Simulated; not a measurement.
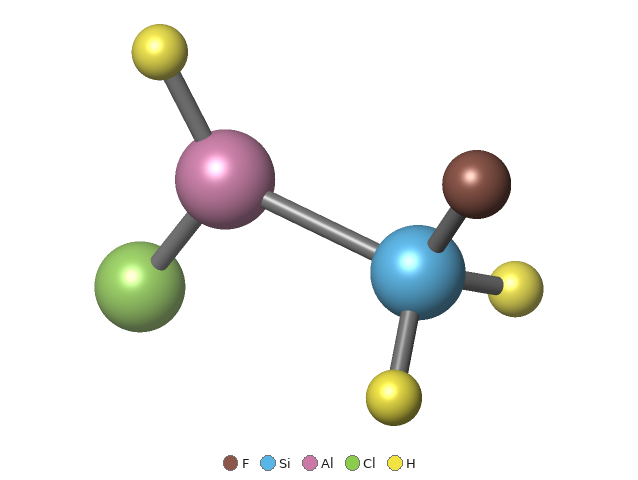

The geometry was computed by an optimisation with PBE0-D4/def2-TZVP. No frequency run is at hand to confirm it as a minimum. Properties computed with RKS PBE0-D4/def2-TZVP.

**What is the dispersion correction?**

−12.0 kJ/mol.

**Estimate the dipole moment.**

0.10 D.

Cost: the PBE0-D4/def2-TZVP relaxation behind this (7 atoms in its input) took 71 s on 2 threads of Arm Neoverse V1. The host was shared, and the program was a development build.
